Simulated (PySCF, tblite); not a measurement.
# C3H9NSe2Si2: geometry, infrared bands and NMR shifts

Aim: predict the infrared bands and NMR shifts of C3H9NSe2Si2 (`N#CC[Se][Se][SiH2]C[SiH3]`).

The runs use tblite 0.8.0 and PySCF 2.14.0, with density-fitted response routines of our own; the level of theory stands in each step. All values are computed, except where a source is named. Atoms count from 0, in the outputs and in this text.

**1. Starting geometry**

17 atoms, charge 0, multiplicity 1; geometry from: force field or distance geometry start.

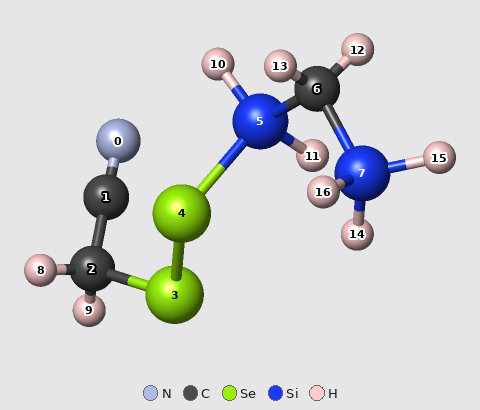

The starting geometry (nitrogen light blue, carbon dark grey, selenium green, silicon blue, hydrogen pink), atoms numbered.

**2. Relaxing the molecule with GFN2-xTB**

The job: settings as JSON, then the geometry in Å.

```
{"job": {"kind": "relax", "xc": "GFN2-xTB", "basis": "xTB"}, "charge": 0, "multiplicity": 1}
N     -3.826200     1.158800    -0.406700
C     -3.737100     0.053700    -0.097400
C     -3.587400    -1.350400     0.289700
Se    -1.819700    -1.956700    -0.186600
Se    -0.169700    -0.851600     1.163700
Si     0.493400     0.975600    -0.053600
C      2.307300     1.336500     0.190800
Si     3.196300    -0.268200    -0.220600
H     -3.786000    -1.528300     1.363000
H     -4.305900    -1.948500    -0.306600
H     -0.385200     2.086800     0.267300
H      0.345200     0.586800    -1.478100
H      2.594700     2.142200    -0.493800
H      2.480000     1.570600     1.251900
H      2.279500    -1.173600    -0.960200
H      4.306900     0.040600    -1.093900
H      3.607100    -0.862300     1.060100
```

On the command line:

```sh
$ OMP_NUM_THREADS=1 python probes_run.py task.json out
```

One launch serves the whole session: the jobs run in the order shown.

The log of the run:

```text
step      E/eV     max force
  0    -645.76256    1.535
  1    -645.87217    1.644
  2    -645.84457    5.513
  3    -645.98549    0.538
  4    -646.00445    0.429
  5    -646.03862    0.355
  6    -646.04758    0.304
  7    -646.07002    0.289
  8    -646.08312    0.344
  9    -646.09705    0.298
 10    -646.10929    0.400
 11    -646.12265    0.374
 12    -646.13247    0.217
 13    -646.13839    0.190
 14    -646.14313    0.245
 15    -646.14865    0.235
 16    -646.15401    0.194
 17    -646.15802    0.174
 18    -646.16059    0.132
 19    -646.16255    0.113
 20    -646.16452    0.111
 21    -646.16616    0.082
 22    -646.16725    0.095
 23    -646.16822    0.099
 24    -646.16941    0.086
 25    -646.17061    0.084
 26    -646.17146    0.058
 27    -646.17190    0.044
 28    -646.17218    0.042
 29    -646.17247    0.042
 30    -646.17279    0.048
 31    -646.17312    0.041
 32    -646.17343    0.050
 33    -646.17370    0.041
 34    -646.17394    0.045
 35    -646.17420    0.043
 36    -646.17454    0.047
 37    -646.17496    0.053
 38    -646.17540    0.052
 39    -646.17581    0.052
 40    -646.17625    0.057
 41    -646.17686    0.076
 42    -646.17785    0.101
 43    -646.17945    0.116
 44    -646.18158    0.133
 45    -646.18354    0.130
 46    -646.18510    0.107
 47    -646.18644    0.096
 48    -646.18782    0.136
 49    -646.18933    0.149
 50    -646.19074    0.117
 51    -646.19181    0.197
 52    -646.19279    0.081
 53    -646.19358    0.073
 54    -646.19464    0.087
 55    -646.19608    0.097
 56    -646.19799    0.115
 57    -646.19960    0.086
 58    -646.20050    0.135
 59    -646.20085    0.106
 60    -646.20145    0.066
 61    -646.20208    0.045
 62    -646.20269    0.034
 63    -646.20302    0.039
 64    -646.20346    0.048
 65    -646.20388    0.049
 66    -646.20456    0.066
 67    -646.20518    0.050
 68    -646.20554    0.052
 69    -646.20589    0.058
 70    -646.20643    0.055
 71    -646.20714    0.052
 72    -646.20791    0.058
 73    -646.20843    0.056
 74    -646.20882    0.062
 75    -646.20923    0.061
 76    -646.20979    0.054
 77    -646.21050    0.066
 78    -646.21116    0.055
 79    -646.21165    0.047
 80    -646.21203    0.039
 81    -646.21237    0.044
 82    -646.21273    0.049
 83    -646.21308    0.047
 84    -646.21342    0.048
 85    -646.21377    0.055
 86    -646.21411    0.044
 87    -646.21439    0.043
 88    -646.21465    0.033
 89    -646.21492    0.034
 90    -646.21526    0.050
 91    -646.21566    0.065
 92    -646.21614    0.065
 93    -646.21655    0.053
 94    -646.21683    0.044
 95    -646.21699    0.031
 96    -646.21714    0.030
 97    -646.21733    0.041
 98    -646.21758    0.061
 99    -646.21786    0.070
100    -646.21821    0.063
101    -646.21857    0.058
102    -646.21909    0.068
103    -646.21949    0.076
104    -646.21980    0.039
105    -646.22001    0.036
106    -646.22029    0.100
107    -646.22058    0.038
108    -646.22087    0.061
109    -646.22113    0.046
110    -646.22132    0.045
111    -646.22155    0.042
112    -646.22174    0.040
113    -646.22184    0.023
114    -646.22191    0.021
115    -646.22197    0.024
116    -646.22215    0.040
117    -646.22231    0.049
118    -646.22268    0.056
119    -646.22307    0.061
120    -646.22348    0.079
121    -646.22388    0.071
122    -646.22436    0.063
123    -646.22496    0.075
124    -646.22552    0.060
125    -646.22587    0.068
126    -646.22537    0.115
127    -646.22627    0.034
128    -646.22641    0.028
129    -646.22669    0.023
130    -646.22677    0.027
131    -646.22689    0.022
132    -646.22698    0.023
133    -646.22709    0.025
134    -646.22716    0.024
135    -646.22722    0.021
136    -646.22727    0.015
137    -646.22732    0.017
138    -646.22736    0.020
139    -646.22742    0.019
140    -646.22748    0.015
141    -646.22755    0.013
142    -646.22760    0.014
143    -646.22764    0.017
144    -646.22772    0.020
145    -646.22782    0.022
146    -646.22798    0.030
147    -646.22814    0.032
148    -646.22830    0.045
149    -646.22843    0.034
150    -646.22859    0.038
151    -646.22873    0.035
152    -646.22885    0.024
153    -646.22895    0.026
154    -646.22908    0.038
155    -646.22921    0.044
156    -646.22932    0.039
157    -646.22942    0.022
158    -646.22950    0.017
159    -646.22958    0.033
160    -646.22965    0.034
161    -646.22973    0.017
162    -646.22978    0.012
163    -646.22981    0.030
164    -646.22982    0.008
```

Relaxation path: (not every step is listed) (the energy doesn't fall at every step)

```
step  energy from step 0 (eV)  largest force (eV/Å)
   0                   0.0000                1.5354
   1                  -0.1096                1.6436
   2                  -0.0820                5.5126
   3                  -0.2229                0.5383
   4                  -0.2419                0.4291
   5                  -0.2761                0.3547
   6                  -0.2850                0.3041
   7                  -0.3075                0.2887
   8                  -0.3206                0.3443
  23                  -0.4057                0.0987
  38                  -0.4128                0.0523
  53                  -0.4310                0.0732
  68                  -0.4430                0.0524
  83                  -0.4505                0.0466
  98                  -0.4550                0.0614
 113                  -0.4593                0.0234
 128                  -0.4638                0.0284
 143                  -0.4651                0.0168
 158                  -0.4669                0.0171
 159                  -0.4670                0.0326
 160                  -0.4671                0.0335
 161                  -0.4672                0.0168
 162                  -0.4672                0.0116
 163                  -0.4673                0.0295
 164                  -0.4673                0.0081
```

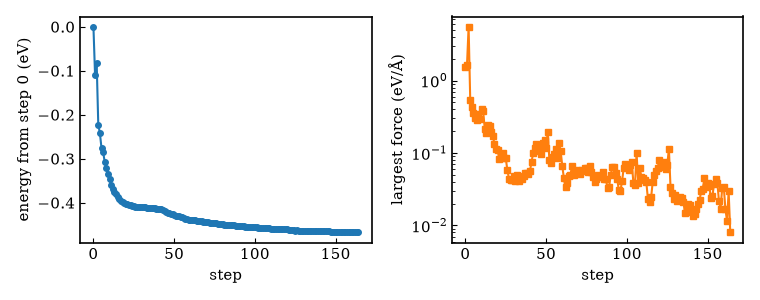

Energy and force, step by step.

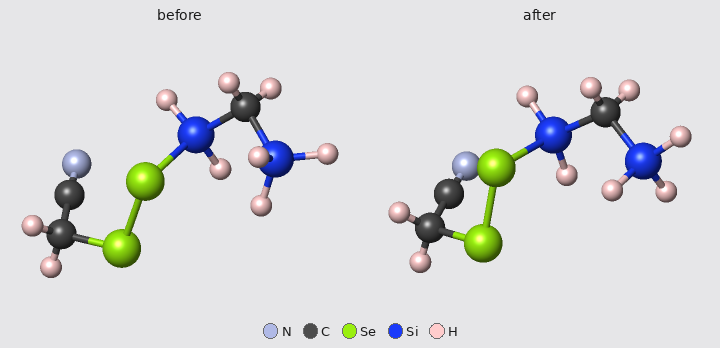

The geometry before (left) and after (right).

Close pairs (by a distance rule), those that changed most:

```
   bond  before (Å)  after (Å)  change (Å)
Se3–Se4       2.401      2.289      -0.113
 C2–Se3       1.929      2.018      +0.090
Se4–Si5       2.294      2.351      +0.057
  C1–C2       1.464      1.424      -0.040
 C6–Si7       1.880      1.912      +0.032
 Si5–C6       1.866      1.895      +0.030
Si5–H11       1.484      1.460      -0.024
Si7–H14       1.486      1.464      -0.021
```

The end geometry stands in the next job.

**3. Infrared spectrum with GFN2-xTB**

The job: settings as JSON, then the geometry in Å.

```
{"job": {"kind": "ir", "xc": "GFN2-xTB", "basis": "xTB"}, "charge": 0, "multiplicity": 1}
N     -3.195659     1.048999    -0.702539
C     -3.345866     0.018342    -0.226650
C     -3.424646    -1.270400     0.374363
Se    -1.589002    -2.105727     0.302682
Se    -0.404017    -0.600596     1.555241
Si     0.218715     0.988284    -0.061393
C      2.092323     1.207210     0.123057
Si     3.163848    -0.290652    -0.389975
H     -3.728689    -1.203354     1.420591
H     -4.083725    -1.937339    -0.182848
H     -0.549912     2.183269     0.279169
H     -0.183302     0.411872    -1.341060
H      2.390950     2.074322    -0.464499
H      2.314809     1.449288     1.163455
H      2.952374    -0.551731    -1.815242
H      4.567164     0.053404    -0.148480
H      2.797637    -1.463161     0.403139
```

The log of the run:

```text
mode    cm-1     km/mol
  1      11.7      0.72
  2      31.6      1.69
  3      48.6      7.24
  4      52.6      2.43
  5      81.7      2.17
  6      99.3      0.34
  7     115.2      2.91
  8     130.1      0.09
  9     157.4      5.50
 10     198.5      0.50
 11     269.4      2.50
 12     308.5     26.46
 13     368.0      1.38
 14     407.3      5.71
 15     430.1     28.47
 16     491.9     16.44
 17     518.0     32.77
 18     562.3      2.66
 19     566.1     31.95
 20     629.5     92.02
 21     693.5     79.33
 22     722.0    431.58
 23     738.5    214.09
 24     762.4     18.44
 25     777.3    293.74
 26     785.1    212.30
 27     789.6    363.76
 28     813.9     40.74
 29     998.0      6.22
 30    1009.4      6.84
 31    1040.1      3.09
 32    1108.5      6.15
 33    1124.2     91.79
 34    1359.8     13.56
 35    1437.3      3.05
 36    2253.4    335.91
 37    2256.8    182.91
 38    2271.3     90.90
 39    2276.7    267.34
 40    2281.7    315.67
 41    2382.7    175.89
 42    2956.7      1.26
 43    2969.2     19.77
 44    2971.3      1.45
 45    2989.6     21.64
```

The strongest bands and the atoms that carry them (share of the mass-weighted mode):

```
cm⁻¹  km/mol                                   atoms
 722   431.6   C6 20 %, H11 16 %, H12 15 %, H16 15 %
 738   214.1                      H11 44 %, H10 43 %
 777   293.7            H14 57 %, H16 22 %, H15 13 %
 785   212.3            H15 41 %, H16 32 %, H14 16 %
 790   363.8  H15 27 %, H16 25 %, Si7 17 %, H14 11 %
2253   335.9                      H15 68 %, H14 23 %
2277   267.3                      H16 80 %, H10 14 %
2282   315.7                                H11 84 %
```

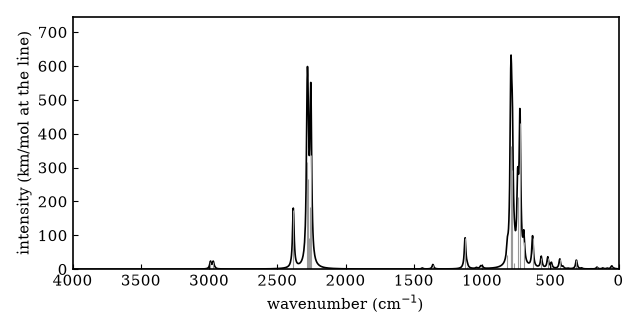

The infrared spectrum from these modes, unscaled. Lines are broadened to a width of 14 cm⁻¹ (Lorentzian).

**4. NMR shieldings: PBE0/pcSseg-1**

The job, as its differences from that of step 3:

```diff
@@ -1,2 +1,2 @@
-{"job": {"kind": "ir", "xc": "GFN2-xTB", "basis": "xTB"}, "charge": 0, "multiplicity": 1}
+{"job": {"kind": "nmr", "xc": "PBE0", "basis": "pcSseg-1"}, "charge": 0, "multiplicity": 1}
 N     -3.195659     1.048999    -0.702539
```

Method: GIAO PBE0/pcSseg-1 NMR shielding, non-relativistic, gas phase.

The log of the run:

```text
coarse grid: 70400 points
cycle   1  E = -5554.9403798678  dE = -1.384e+00  |g| = 1.057e+00  |ddm| = 4.124e+00
cycle   2  E = -5554.7836504392  dE =  1.567e-01  |g| = 1.123e+00  |ddm| = 1.252e+00
cycle   3  E = -5554.9462147661  dE = -1.626e-01  |g| = 6.039e-01  |ddm| = 1.153e+00
cycle   4  E = -5555.0234648102  dE = -7.725e-02  |g| = 9.667e-02  |ddm| = 4.025e-01
cycle   5  E = -5555.0249051507  dE = -1.440e-03  |g| = 3.044e-02  |ddm| = 1.026e-01
cycle   6  E = -5555.0251576502  dE = -2.525e-04  |g| = 5.508e-03  |ddm| = 3.505e-02
cycle   7  E = -5555.0251639390  dE = -6.289e-06  |g| = 1.794e-03  |ddm| = 7.503e-03
final grid: 142968 points
cycle   8  E = -5555.0251861292  dE =  1.057e-06  |g| = 2.784e-03  |ddm| = 5.781e-03
cycle   9  E = -5555.0251823125  dE =  3.817e-06  |g| = 4.903e-03  |ddm| = 8.399e-03
cycle  10  E = -5555.0251879840  dE = -5.671e-06  |g| = 8.549e-04  |ddm| = 5.086e-03
cycle  11  E = -5555.0251881463  dE = -1.623e-07  |g| = 9.624e-05  |ddm| = 6.396e-04
cycle  12  E = -5555.0251881483  dE = -1.992e-09  |g| = 1.170e-05  |ddm| = 1.046e-04
cycle  13  E = -5555.0251881483  dE = -3.456e-11  |g| = 3.193e-06  |ddm| = 1.665e-05
converged SCF energy = -5555.0251881483

GIAO shielding tensors (ppm)
atom      isotropic    diamagn.    paramagn.     s11        s22        s33       span
  0 N      -39.524     339.269    -378.794   -208.662   -187.879    277.967    486.628
  1 C       61.153     264.400    -203.247    -61.288    -43.641    288.388    349.676
  2 C      162.163     254.527     -92.364    139.630    163.970    182.887     43.257
  3 Se    1206.395    3000.899   -1794.504    870.124   1063.748   1685.314    815.190
  4 Se    1842.687    3003.389   -1160.703   1510.597   1693.997   2323.467    812.870
  5 Si     337.364     882.031    -544.667    277.496    346.287    388.310    110.814
  6 C      193.262     258.817     -65.555    181.093    191.209    207.485     26.392
  7 Si     424.845     879.417    -454.573    401.314    410.333    462.887     61.572
  8 H       28.540      29.196      -0.656     23.102     26.806     35.712     12.610
  9 H       29.117      27.882       1.236     22.779     25.899     38.674     15.895
 10 H       25.432      31.742      -6.310     19.971     25.400     30.926     10.955
 11 H       26.342      32.648      -6.306     21.852     27.255     29.920      8.067
 12 H       31.640      30.539       1.101     25.478     28.386     41.055     15.577
 13 H       31.706      32.014      -0.308     26.747     29.833     38.539     11.792
 14 H       27.744      29.167      -1.423     24.247     25.996     32.989      8.742
 15 H       27.629      28.126      -0.497     23.748     25.065     34.074     10.326
 16 H       27.427      29.529      -2.102     22.678     29.003     30.600      7.922
```

Run time: 2.4 min. Hardware: 1 thread of Arm Neoverse N1, shared host; peak memory 1.1 GiB.

Shifts follow as δ = σ(reference) − σ, with reference shieldings (ppm) from runs at the same level and on the same kind of geometry: 1H TMS 31.72, 13C TMS 186.9, 29Si TMS 349.2, 15N NH3 267.7, 77Se Me2Se 1758. The references are single molecules in the gas phase, so shifts against H2O, NH3, PH3, H3PO4 or CFCl3 are not on the usual liquid scales and can be off by tens of ppm. Atoms listed in one row are averaged.

```
        atoms                                          environment  σ (ppm)  δ (ppm)
           C1                                       nitrile carbon     61.2    125.8
           C2                 sp3 CH2 bonded to Se, α to a nitrile    162.2     24.8
           C6                               sp3 CH2 bonded to 2 Si    193.3     -6.3
     H10, H11                hydrogen on a silicon bonded to C, Se    25.89     5.83
H14, H15, H16                    hydrogen on a silicon bonded to C    27.60     4.12
       H8, H9  hydrogen on an sp3 CH2 bonded to Se, α to a nitrile    28.83     2.89
     H12, H13                hydrogen on an sp3 CH2 bonded to 2 Si    31.67     0.04
           N0                                     nitrile nitrogen    -39.5    307.3
          Se3                             selenium bonded to C, Se     1206      552
          Se4                            selenium bonded to Se, Si     1843      -84
          Si5                         silicon bonded to C, Se, 2 H    337.4     11.8
          Si7                             silicon bonded to C, 3 H    424.8    -75.7
```

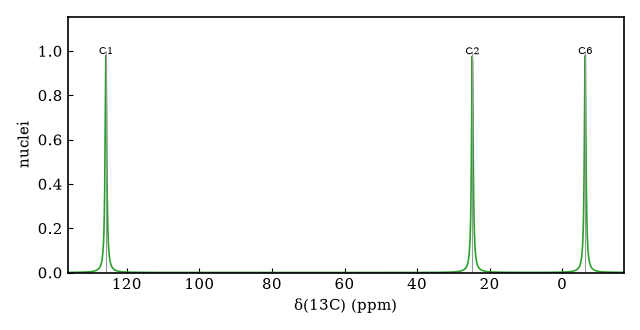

13C lines at the computed shifts, without couplings. Lines are broadened to a width of 0.53 ppm (Lorentzian).

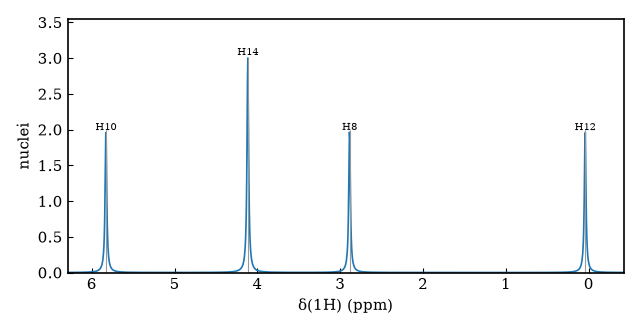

1H lines at the computed shifts, without couplings. Lines are broadened to a width of 0.02 ppm (Lorentzian).

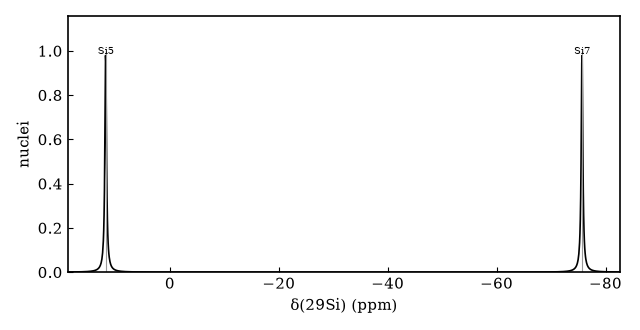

29Si lines at the computed shifts, without couplings. Lines are broadened to a width of 0.35 ppm (Lorentzian).

Charges from the same density, by scheme (e):

```
atoms  Mulliken    IAO  Hirshfeld  ESP fit
   N0     -0.27  -0.25      -0.21    -0.46
   C1      0.11   0.14       0.07     0.42
   C2     -0.25  -0.41      -0.07    -0.52
  Se3     -0.04   0.09       0.06    -0.01
  Se4     -0.34  -0.19      -0.06    -0.20
  Si5      0.66   0.65       0.30     0.75
   C6     -0.86  -0.83      -0.25    -0.65
  Si7      0.50   0.61       0.31     0.51
```

Mulliken charges:

N0 -0.27; C1 0.11; C2 -0.25; Se3 -0.04; Se4 -0.34; Si5 0.66; C6 -0.86; Si7 0.50; H8 0.20; H9 0.19; H10 -0.02; H11 -0.02; H12 0.18; H13 0.18; H14 -0.08; H15 -0.08; H16 -0.06

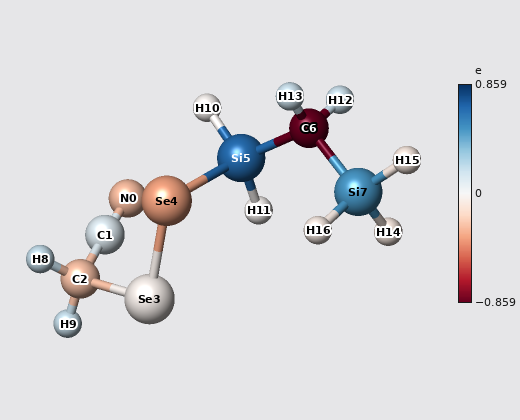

Mulliken charges, as colours on the atoms.

Mayer bond orders: N0–C1 2.97, C1–C2 1.00, C2–Se3 0.96, Se3–Se4 1.14, Se4–Si5 0.79, Si5–C6 0.92, C6–Si7 0.90.

Orbitals, density, ELF and potential are computed afterwards from the orbital file.

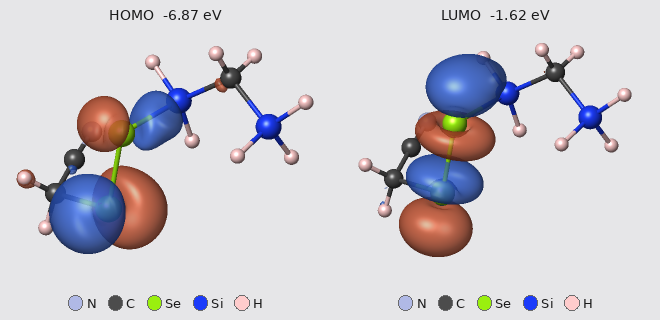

Frontier orbitals at PBE0/pcSseg-1; each surface holds 70 % of the orbital's density, blue and red mark the sign.

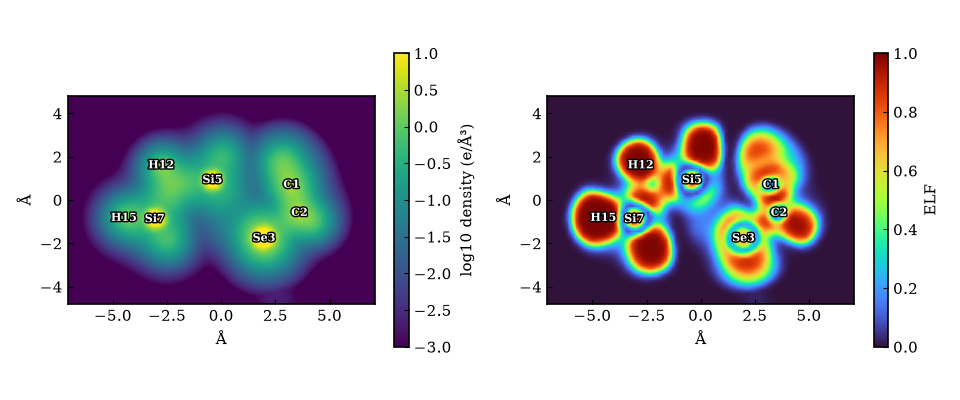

Density (left) and ELF (right) in a plane through or near 7 of the atoms.

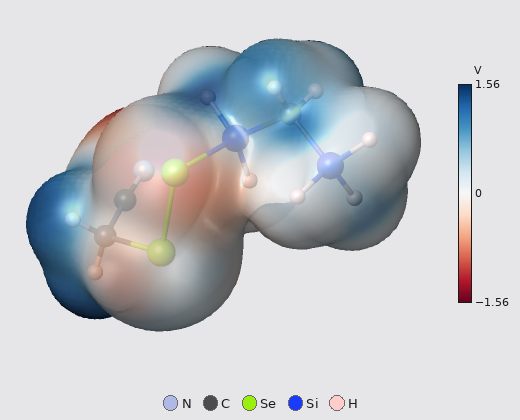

The potential that a unit positive charge feels on the 0.002 e/bohr³ surface, from -1.56 V near N0 to 1.52 V near H9.

**5. Summary of results**

| quantity | value |
| --- | --- |
| strongest single infrared mode (GFN2-xTB) | 722 cm⁻¹, 432 km/mol |
| zero-point energy (GFN2-xTB) | 64.7 kcal/mol |
| 13C shifts against TMS (PBE0/pcSseg-1) | 125.8, 24.8, -6.3 ppm |
| 1H shifts against TMS (PBE0/pcSseg-1, means over atoms taken as alike) | 5.83, 4.12, 2.89, 0.04 ppm |
| 15N shifts against NH3 (PBE0/pcSseg-1) | 307.3 ppm |
| 77Se shifts against Me2Se (PBE0/pcSseg-1) | 552, -84 ppm |
| 29Si shifts against TMS (PBE0/pcSseg-1) | 11.8, -75.7 ppm |
| surface potential, least and greatest | -1.56 V and 1.52 V |

What this shows: Over 164 steps the energy fell by 0.467 eV; of the close pairs, Se3–Se4 changed most, 2.401 to 2.289 Å. No mode is imaginary among the 45: a minimum at this level. The strongest single mode, at 722 cm⁻¹, has its largest shares on C6, H11, H12 and H16 (the list is cut at 4 atoms). GFN2-xTB is a fitted tight-binding method: band positions and strengths are rough. Its intensities can rank the bands wrongly. C1 (nitrile carbon) lies farthest downfield among carbon, at 125.8 ppm; typical of a nitrile. By nearest atom (PBE0/pcSseg-1), the HOMO sits on Se3 67 %; Se4 15 % and the LUMO on Se3, Se4 about 41 % each. Spin-orbit coupling is left out, which matters for shieldings and couplings at and beside the heavy atoms.
